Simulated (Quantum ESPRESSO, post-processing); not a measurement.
# Thickness dependence of antimonene, part 3 of 6

Wanted: polarisability and band edges of antimonene, layer by layer.

Quantum ESPRESSO 7.5; plane-wave DFT, PBE, GBRV ultrasoft pseudopotentials.

So far. Step 2 (Relaxing cell and ions, 1 layer):  The last row is no step: it is a fresh SCF in the final cell with a new plane-wave basis, +1 meV from the row before. Step 3 (Self-consistent run, 1 layer: no field): The run needed 11 iterations to bring the estimated error under 1e-09 Ry; the largest force on any atom, held or free, is 0.03 eV/Å.

## 7. Electrostatic potential, 1 layer

Contents of n1.f1.pot.in:

```
&inputpp
  prefix = 'n1.f1'
  outdir = './out'
  filplot = 'n1.f1.pot.dat'
  plot_num = 11
/
```

Launch:

```bash
OMP_NUM_THREADS=1 mpirun -n 4 pp.x -in n1.f1.pot.in > n1.f1.pot.out
```

It took 0.87 s on 4 MPI ranks of Arm Neoverse V2, shared host; peak memory 0.1 GiB; 3 s of CPU time.

Numbers from this step:

```
slope of the potential above                                          : 0.1001 eV/Å
upper vacuum line continued to the top atoms, over the valence top    : 4.568 eV
slope of the potential below                                          : 0.09987 eV/Å
lower vacuum line continued to the bottom atoms, over the valence top : 4.858 eV
```

The slope in the vacuum is 0.100 eV/Å for an applied 0.10 V/Å, as it should be.

## 8. Band structure, 1 layer: no field

The density is frozen and the levels are solved along a path.

Contents of n1.f0.bands.in:

```
&control
  prefix = 'n1.f0.bands'
  outdir = './out'
  pseudo_dir = './pseudo'
  calculation = 'bands'
  tefield = .true.
  dipfield = .true.
/
&system
  ibrav = 0
  nat = 2
  ntyp = 1
  ecutwfc = 40
  ecutrho = 200
  occupations = 'smearing'
  smearing = 'fd'
  degauss = 0.004
  edir = 3
  emaxpos = 0.97
  eopreg = 0.04
  eamp = 0.0
  nbnd = 19
/
&electrons
  conv_thr = 1e-07
  mixing_beta = 0.4
  electron_maxstep = 120
  mixing_mode = 'local-TF'
/
ATOMIC_SPECIES
  Sb  121.7600  sb_pbe_v1.4.uspp.F.UPF
CELL_PARAMETERS angstrom
  4.07442035000000 0.00000000000000 0.00000000000000
  -2.03721017500000 3.52855152900000 0.00000000000000
  0.00000000000000 0.00000000000000 18.65000000000000
ATOMIC_POSITIONS crystal
  Sb  0.666666666700 0.333333333300 0.455827906200
  Sb  0.333333333300 0.666666666700 0.544172093800
K_POINTS crystal_b
4
  0.0000000000 0.0000000000 0.0000000000 12
  0.5000000000 0.0000000000 0.0000000000 12
  0.3333333333 0.3333333333 0.0000000000 12
  0.0000000000 0.0000000000 0.0000000000 1
```

Launch:

```bash
cp -r out/n1.f0.save out/n1.f0.bands.save
cp out/n1.f0.xml out/n1.f0.bands.xml
OMP_NUM_THREADS=1 mpirun -n 4 pw.x -nk 4 -in n1.f0.bands.in > n1.f0.bands.out
```

Output:

```text
[banner, memory and clock lines left out]
Program PWSCF v.7.5 starts

          URL

     Presently no symmetry can be used with electric field

     Atomic positions and unit cell read from directory:
     ./out/n1.f0.bands.save/

     G-vector sticks info

     bravais-lattice index     =            0
     lattice parameter (alat)  =       7.6995  a.u.
     unit-cell volume          =    1809.4131 (a.u.)^3
     number of atoms/cell      =            2
     number of atomic types    =            1
     number of electrons       =        30.00
     number of Kohn-Sham states=           19
     kinetic-energy cutoff     =      40.0000  Ry
     charge density cutoff     =     200.0000  Ry
     Exchange-correlation=  SLA  PW   PBX  PBC
                           (   1   4   3   4   0   0   0)

     celldm(1)=   7.699539  celldm(2)=   0.000000  celldm(3)=   0.000000
     celldm(4)=   0.000000  celldm(5)=   0.000000  celldm(6)=   0.000000

     crystal axes: (cart. coord. in units of alat)
               a(1) = (   1.000000   0.000000   0.000000 )
               a(2) = (  -0.500000   0.866025   0.000000 )
               a(3) = (   0.000000   0.000000   4.577338 )

     reciprocal axes: (cart. coord. in units 2 pi/alat)
               b(1) = (  1.000000  0.577350 -0.000000 )
               b(2) = (  0.000000  1.154701  0.000000 )
               b(3) = (  0.000000 -0.000000  0.218468 )

     PseudoPot. # 1 for Sb read from file:
     ./pseudo/sb_pbe_v1.4.uspp.F.UPF
     Pseudo is Ultrasoft + core correction, Zval = 15.0
     Generated by new atomic code, or converted to UPF format
     Using radial grid of  891 points,  6 beta functions with:
                l(1) =   0
                l(2) =   0
                l(3) =   1
                l(4) =   1
                l(5) =   2
                l(6) =   2
     Q(r) pseudized with  8 coefficients,  rinner =    1.350   1.350   1.350
                                                       1.350   1.350

     atomic species   valence    mass     pseudopotential
     Sb               15.00   121.76000     Sb( 1.00)

     No symmetry found

   Cartesian axes

     site n.     atom                  positions (alat units)
         1        Sb     tau(   1) = (   0.5000000   0.2886751   2.0864785  )
         2        Sb     tau(   2) = (  -0.0000000   0.5773503   2.4908597  )

     number of k points=    37  Fermi-Dirac smearing, width (Ry)=  0.0040
                       cart. coord. in units 2pi/alat
        k(    1) = (   0.0000000   0.0000000   0.0000000), wk =   0.0540541
        k(    2) = (   0.0416667   0.0240563   0.0000000), wk =   0.0540541
        k(    3) = (   0.0833333   0.0481125   0.0000000), wk =   0.0540541
        k(    4) = (   0.1250000   0.0721688   0.0000000), wk =   0.0540541
        k(    5) = (   0.1666667   0.0962250   0.0000000), wk =   0.0540541
        k(    6) = (   0.2083333   0.1202813   0.0000000), wk =   0.0540541
        k(    7) = (   0.2500000   0.1443376   0.0000000), wk =   0.0540541
        k(    8) = (   0.2916667   0.1683938   0.0000000), wk =   0.0540541
        k(    9) = (   0.3333333   0.1924501   0.0000000), wk =   0.0540541
        k(   10) = (   0.3750000   0.2165064   0.0000000), wk =   0.0540541
        k(   11) = (   0.4166667   0.2405626   0.0000000), wk =   0.0540541
        k(   12) = (   0.4583333   0.2646189   0.0000000), wk =   0.0540541
        k(   13) = (   0.5000000   0.2886751   0.0000000), wk =   0.0540541
        k(   14) = (   0.4861111   0.3127314   0.0000000), wk =   0.0540541
        k(   15) = (   0.4722222   0.3367877   0.0000000), wk =   0.0540541
        k(   16) = (   0.4583333   0.3608439   0.0000000), wk =   0.0540541
        k(   17) = (   0.4444444   0.3849002   0.0000000), wk =   0.0540541
        k(   18) = (   0.4305556   0.4089564   0.0000000), wk =   0.0540541
        k(   19) = (   0.4166667   0.4330127   0.0000000), wk =   0.0540541
        k(   20) = (   0.4027778   0.4570690   0.0000000), wk =   0.0540541
        k(   21) = (   0.3888889   0.4811252   0.0000000), wk =   0.0540541
        k(   22) = (   0.3750000   0.5051815   0.0000000), wk =   0.0540541
        k(   23) = (   0.3611111   0.5292377   0.0000000), wk =   0.0540541
        k(   24) = (   0.3472222   0.5532940   0.0000000), wk =   0.0540541
        k(   25) = (   0.3333333   0.5773503   0.0000000), wk =   0.0540541
        k(   26) = (   0.3055556   0.5292377   0.0000000), wk =   0.0540541
        k(   27) = (   0.2777778   0.4811252   0.0000000), wk =   0.0540541
        k(   28) = (   0.2500000   0.4330127   0.0000000), wk =   0.0540541
        k(   29) = (   0.2222222   0.3849002   0.0000000), wk =   0.0540541
        k(   30) = (   0.1944444   0.3367877   0.0000000), wk =   0.0540541
        k(   31) = (   0.1666667   0.2886751   0.0000000), wk =   0.0540541
        k(   32) = (   0.1388889   0.2405626   0.0000000), wk =   0.0540541
        k(   33) = (   0.1111111   0.1924501   0.0000000), wk =   0.0540541
        k(   34) = (   0.0833333   0.1443376   0.0000000), wk =   0.0540541
        k(   35) = (   0.0555556   0.0962250   0.0000000), wk =   0.0540541
        k(   36) = (   0.0277778   0.0481125   0.0000000), wk =   0.0540541
        k(   37) = (   0.0000000   0.0000000   0.0000000), wk =   0.0540541

     Dense  grid:    86445 G-vectors     FFT dimensions: (  36,  36, 160)

     Smooth grid:    61821 G-vectors     FFT dimensions: (  32,  32, 144)

     The potential is recalculated from file :
     ./out/n1.f0.bands.save/charge-density

     negative rho (up, down):  3.018E-04 0.000E+00

     Adding external electric field

     Computed dipole along edir(3) :
        Dipole               -0.0000 Ry au,         -0.0001 Debye
        Dipole field         -0.0000 Ry au,

        Potential amp.        0.0000 Ry
        Total length         33.8337 bohr

     Starting wfcs are   18 randomized atomic wfcs +    1 random wfcs

     Band Structure Calculation
     Davidson diagonalization with overlap

     ethr =  3.33E-10,  avg # of iterations = 32.8

     End of band structure calculation

          k = 0.0000 0.0000 0.0000 (  7709 PWs)   bands (ev):

   -30.1523 -30.1523 -30.0763 -30.0763 -30.0374 -29.9664 -29.9664 -29.9325
   -29.8837 -29.8837 -12.9519  -7.9354  -2.2577  -1.4832  -1.4832   0.1655
     1.3094   1.3094   2.6832

          k = 0.0417 0.0241 0.0000 (  7755 PWs)   bands (ev):

   -30.1522 -30.1514 -30.0762 -30.0757 -30.0371 -29.9668 -29.9665 -29.9327
   -29.8848 -29.8837 -12.9328  -7.9327  -2.2484  -1.7231  -1.5308   0.3659
     1.2549   1.3553   2.7105

          k = 0.0833 0.0481 0.0000 (  7763 PWs)   bands (ev):

[...]
k = 0.1667 0.0962 0.0000 (  7731 PWs)   bands (ev):

   -30.1503 -30.1379 -30.0748 -30.0674 -30.0326 -29.9727 -29.9674 -29.9361
   -29.9004 -29.8845 -12.6494  -7.9339  -3.3435  -2.1472  -2.0530   0.2709
     1.7943   1.8327   3.0177

          k = 0.2083 0.1203 0.0000 (  7729 PWs)   bands (ev):

   -30.1493 -30.1302 -30.0742 -30.0627 -30.0298 -29.9761 -29.9683 -29.9381
   -29.9091 -29.8849 -12.4824  -7.9752  -3.8296  -2.2655  -2.1297   0.0087
     1.9222   1.9971   3.1340

          k = 0.2500 0.1443 0.0000 (  7729 PWs)   bands (ev):

   -30.1483 -30.1213 -30.0734 -30.0572 -30.0263 -29.9802 -29.9697 -29.9407
   -29.9187 -29.8854 -12.2820  -8.0675  -4.2215  -2.4674  -2.1599  -0.1903
     1.9575   2.0068   3.2837

          k = 0.2917 0.1684 0.0000 (  7710 PWs)   bands (ev):

   -30.1472 -30.1118 -30.0721 -30.0511 -30.0222 -29.9849 -29.9717 -29.9447
   -29.9279 -29.8859 -12.0515  -8.2273  -4.4956  -2.6491  -2.2622  -0.2898
     1.7712   2.0499   3.5053

          k = 0.3333 0.1925 0.0000 (  7734 PWs)   bands (ev):

   -30.1462 -30.1024 -30.0699 -30.0445 -30.0178 -29.9902 -29.9744 -29.9516
   -29.9346 -29.8863 -11.7967  -8.4566  -4.6456  -2.8043  -2.4366  -0.2842
     1.5289   2.0620   3.7758

          k = 0.3750 0.2165 0.0000 (  7744 PWs)   bands (ev):

   -30.1453 -30.0946 -30.0657 -30.0376 -30.0136 -29.9961 -29.9780 -29.9610
   -29.9381 -29.8867 -11.5276  -8.7360  -4.6885  -2.9285  -2.6530  -0.1982
     1.2859   2.0561   3.7812

          k = 0.4167 0.2406 0.0000 (  7748 PWs)   bands (ev):

   -30.1446 -30.0896 -30.0591 -30.0304 -30.0105 -30.0024 -29.9820 -29.9702
   -29.9398 -29.8870 -11.2647  -9.0257  -4.6599  -3.0191  -2.8674  -0.0699
     1.0689   2.0437   3.6471

          k = 0.4583 0.2646 0.0000 (  7738 PWs)   bands (ev):

   -30.1442 -30.0873 -30.0520 -30.0232 -30.0097 -30.0090 -29.9844 -29.9773
   -29.9407 -29.8872 -11.0511  -9.2637  -4.6074  -3.0741  -3.0303   0.0553
     0.9025   2.0330   3.5364

          k = 0.5000 0.2887 0.0000 (  7730 PWs)   bands (ev):

   -30.1441 -30.0866 -30.0487 -30.0166 -30.0154 -30.0103 -29.9841 -29.9807
   -29.9410 -29.8873 -10.9628  -9.3615  -4.5817  -3.0927  -3.0925   0.1125
     0.8337   2.0289   3.4951

          k = 0.4861 0.3127 0.0000 (  7738 PWs)   bands (ev):

   -30.1441 -30.0862 -30.0485 -30.0169 -30.0164 -30.0094 -29.9837 -29.9809
   -29.9412 -29.8873 -10.9562  -9.3641  -4.5825  -3.1290  -3.0916   0.1686
     0.8264   2.0040   3.5056

          k = 0.4722 0.3368 0.0000 (  7730 PWs)   bands (ev):

   -30.1441 -30.0852 -30.0480 -30.0184 -30.0178 -30.0077 -29.9829 -29.9814
   -29.9417 -29.8876 -10.9367  -9.3722  -4.5860  -3.2277  -3.0888   0.3264
     0.8023   1.9380   3.5377

          k = 0.4583 0.3608 0.0000 (  7744 PWs)   bands (ev):

   -30.1441 -30.0835 -30.0471 -30.0207 -30.0191 -30.0057 -29.9823 -29.9815
   -29.9426 -29.8879 -10.9041  -9.3866  -4.5962  -3.3625  -3.0850   0.5607
     0.7555   1.8526   3.5936

          k = 0.4444 0.3849 0.0000 (  7744 PWs)   bands (ev):

   -30.1441 -30.0812 -30.0459 -30.0232 -30.0208 -30.0038 -29.9836 -29.9797
   -29.9439 -29.8883 -10.8586  -9.4084  -4.6194  -3.5025  -3.0817   0.6793
     0.8423   1.7735   3.6777

          k = 0.4306 0.4090 0.0000 (  7746 PWs)   bands (ev):

   -30.1440 -30.0782 -30.0444 -30.0257 -30.0226 -30.0021 -29.9852 -29.9777
   -29.9455 -29.8888 -10.8003  -9.4393  -4.6636  -3.6201  -3.0812   0.5715
     1.1429   1.7205   3.7965

          k = 0.4167 0.4330 0.0000 (  7712 PWs)   bands (ev):

   -30.1440 -30.0747 -30.0428 -30.0283 -30.0242 -30.0006 -29.9871 -29.9756
   -29.9473 -29.8894 -10.7294  -9.4814  -4.7333  -3.6960  -3.0862   0.4394
     1.4354   1.7010   3.9593

          k = 0.4028 0.4571 0.0000 (  7730 PWs)   bands (ev):

   -30.1440 -30.0708 -30.0414 -30.0309 -30.0254 -29.9996 -29.9892 -29.9733
   -29.9494 -29.8899 -10.6461  -9.5365  -4.8235  -3.7246  -3.1000   0.2970
     1.6944   1.7124   4.1762

          k = 0.3889 0.4811 0.0000 (  7714 PWs)   bands (ev):

   -30.1439 -30.0664 -30.0407 -30.0336 -30.0255 -29.9997 -29.9909 -29.9709
   -29.9517 -29.8903 -10.5506  -9.6068  -4.9208  -3.7115  -3.1263   0.1601
     1.7486   1.8981   4.4542

          k = 0.3750 0.5052 0.0000 (  7722 PWs)   bands (ev):

   -30.1438 -30.0616 -30.0411 -30.0363 -30.0242 -30.0014 -29.9916 -29.9685
   -29.9541 -29.8907 -10.4434  -9.6935  -5.0107  -3.6662  -3.1686   0.0419
     1.8033   2.0331   4.7894

          k = 0.3611 0.5292 0.0000 (  7752 PWs)   bands (ev):

   -30.1438 -30.0566 -30.0424 -30.0392 -30.0216 -30.0046 -29.9915 -29.9662
   -29.9566 -29.8910 -10.3247  -9.7975  -5.0817  -3.5970  -3.2296  -0.0479
     1.8717   2.0962   5.1138

          k = 0.3472 0.5533 0.0000 (  7758 PWs)   bands (ev):

   -30.1438 -30.0513 -30.0442 -30.0421 -30.0178 -30.0087 -29.9912 -29.9638
   -29.9591 -29.8912 -10.1953  -9.9186  -5.1267  -3.5098  -3.3100  -0.1033
     1.9492   2.0923   5.0881

          k = 0.3333 0.5774 0.0000 (  7764 PWs)   bands (ev):

   -30.1437 -30.0470 -30.0453 -30.0452 -30.0134 -30.0133 -29.9911 -29.9615
   -29.9615 -29.8913 -10.0557 -10.0557  -5.1420  -3.4087  -3.4087  -0.1218
     2.0321   2.0321   5.0675

          k = 0.3056 0.5292 0.0000 (  7744 PWs)   bands (ev):

   -30.1438 -30.0524 -30.0512 -30.0346 -30.0232 -30.0027 -29.9920 -29.9656
   -29.9569 -29.8910 -10.3693  -9.7495  -5.0808  -3.6467  -3.1768  -0.0523
     1.7950   2.1971   5.1361

          k = 0.2778 0.4811 0.0000 (  7706 PWs)   bands (ev):

   -30.1441 -30.0614 -30.0558 -30.0323 -30.0235 -29.9953 -29.9904 -29.9681
   -29.9525 -29.8904 -10.7173  -9.4155  -4.9047  -3.9040  -2.9220   0.1357
     1.4840   2.3297   5.0921

          k = 0.2500 0.4330 0.0000 (  7732 PWs)   bands (ev):

   -30.1446 -30.0726 -30.0600 -30.0399 -30.0130 -30.0007 -29.9771 -29.9691
   -29.9482 -29.8895 -11.0776  -9.0681  -4.6305  -4.1351  -2.6650   0.4060
     1.1721   2.3937   4.6555

          k = 0.2222 0.3849 0.0000 (  7724 PWs)   bands (ev):

   -30.1454 -30.0853 -30.0638 -30.0460 -30.0074 -30.0033 -29.9692 -29.9636
   -29.9436 -29.8885 -11.4312  -8.7285  -4.2962  -4.2771  -2.4304   0.7174
     0.9072   2.3781   4.2702

          k = 0.1944 0.3368 0.0000 (  7736 PWs)   bands (ev):

   -30.1464 -30.0985 -30.0671 -30.0512 -30.0144 -29.9945 -29.9688 -29.9518
   -29.9376 -29.8874 -11.7639  -8.4252  -4.3451  -3.8629  -2.2456   0.7218
     1.0150   2.3195   3.9415

          k = 0.1667 0.2887 0.0000 (  7718 PWs)   bands (ev):

   -30.1475 -30.1113 -30.0698 -30.0561 -30.0209 -29.9868 -29.9683 -29.9443
   -29.9280 -29.8865 -12.0656  -8.1874  -4.2454  -3.4077  -2.1323   0.6330
     1.2183   2.2842   3.6224

          k = 0.1389 0.2406 0.0000 (  7724 PWs)   bands (ev):

   -30.1486 -30.1230 -30.0720 -30.0609 -30.0265 -29.9804 -29.9677 -29.9402
   -29.9165 -29.8856 -12.3292  -8.0319  -3.9788  -2.9353  -2.0933   0.6384
     1.2653   2.2828   3.3763

          k = 0.1111 0.1925 0.0000 (  7727 PWs)   bands (ev):

   -30.1498 -30.1331 -30.0736 -30.0656 -30.0307 -29.9752 -29.9673 -29.9373
   -29.9056 -29.8849 -12.5499  -7.9523  -3.5548  -2.4778  -2.1082   0.7217
     1.1904   2.2000   3.1695

          k = 0.0833 0.1443 0.0000 (  7731 PWs)   bands (ev):

   -30.1508 -30.1413 -30.0749 -30.0699 -30.0338 -29.9713 -29.9669 -29.9352
   -29.8963 -29.8843 -12.7243  -7.9251  -3.0074  -2.1753  -2.0474   0.8668
     1.0459   1.9519   2.9879

          k = 0.0556 0.0962 0.0000 (  7761 PWs)   bands (ev):

   -30.1516 -30.1474 -30.0757 -30.0733 -30.0359 -29.9686 -29.9666 -29.9337
   -29.8894 -29.8840 -12.8503  -7.9247  -2.3879  -2.2115  -1.7430   0.8071
     1.0541   1.6102   2.8297

          k = 0.0278 0.0481 0.0000 (  7757 PWs)   bands (ev):

   -30.1521 -30.1511 -30.0762 -30.0756 -30.0370 -29.9669 -29.9665 -29.9328
   -29.8851 -29.8837 -12.9264  -7.9318  -2.2453  -1.7899  -1.5484   0.4208
     1.2320   1.3766   2.7196

          k = 0.0000 0.0000 0.0000 (  7709 PWs)   bands (ev):

   -30.1523 -30.1523 -30.0763 -30.0763 -30.0374 -29.9664 -29.9664 -29.9325
   -29.8837 -29.8837 -12.9519  -7.9354  -2.2577  -1.4832  -1.4832   0.1655
     1.3094   1.3094   2.6832

     XML data file, pseudopotentials, collected wavefunctions

                                        0.00s GPU  (     402 calls)
```

Elapsed: 9 s, on 4 MPI ranks; peak memory 0.33 GiB.

Numbers from this step:

| Property | Result |
| --- | --- |
| dipole along the normal | -2.08e-5 e·Å |
| valence top, on the run's zero | -1.483 eV |
| conduction bottom, on the run's zero | -0.2898 eV |
| gap by band count | 1.193 eV |

Band numbers count within the set of bands kept for display. The electronic bands at the labelled points (eV, zero at the highest filled level of the SCF mesh; v1 is the highest filled band, c1 the lowest empty one):

```csv
point,v4,v3,v2,v1,c1,c2,c3,c4
Γ,-6.45,-0.77,0.00,0.00,1.65,2.79,2.79,4.17
M,-7.88,-3.10,-1.61,-1.61,1.60,2.32,3.51,4.98
K,-8.57,-3.66,-1.93,-1.93,1.36,3.52,3.52,6.55
Γ,-6.45,-0.77,0.00,0.00,1.65,2.79,2.79,4.17
```

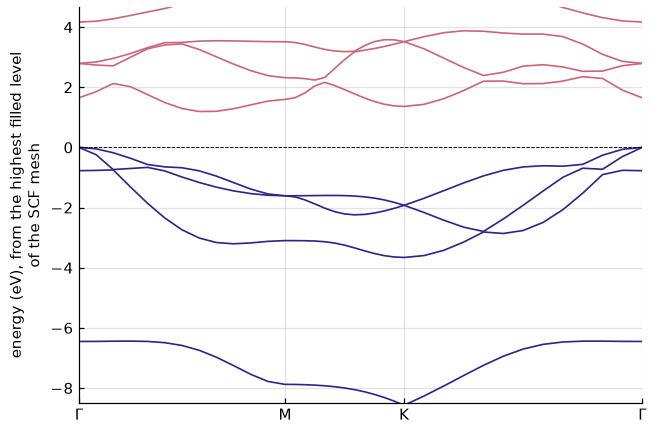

Electronic bands along the path; lines of filled and empty bands in two colours.

Along this path the valence top lies at Γ and the conduction bottom between Γ and M.

## 9. Polarisability from the dipole between 0 and 0.1 V/A, 1 layer

This step gave:

```
change of slope in the vacuum : 0.09997 eV/Å
polarisability a cell         : 5.209 Å³
sheet polarisability 4πα/A    : 4.553 Å
```

Table of change of the potential energy, second field less first by z:

```csv
z (Å),"change of the potential energy, second field less first (eV)"
0,-0.351
2,-0.504
4,-0.304
6,-0.109
8,-0.00173
10,-0.00181
12,0.0565
14,0.242
16,0.441
18,0.641
```

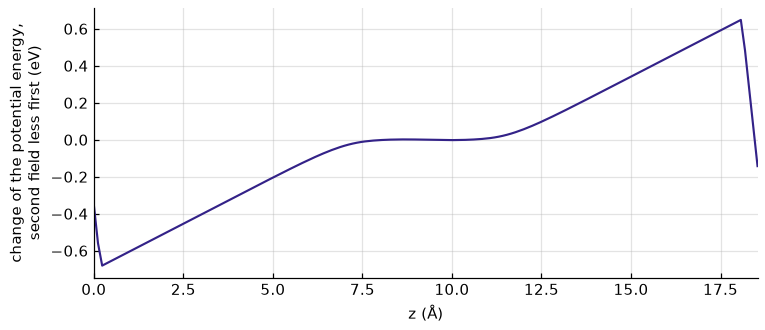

Change of the potential energy, second field less first, plotted against z.

(Continued in part 4 of 6.)

[Logs are printed without paths, hosts, clocks, repeated set-up lines and the standing remarks that a program may print on its own settings, such as how far it seeks lower states.]

[Hosts, paths, dates, database ids (printed as entryN), source tags and the programs' standing remarks are cut or masked in the printed files.]

[Maps of the electrostatic potential energy from the unnamed code leave out the sawtooth potential of an applied field or a dipole correction, so their vacuum need not be flat; planar profiles and work functions include it.]
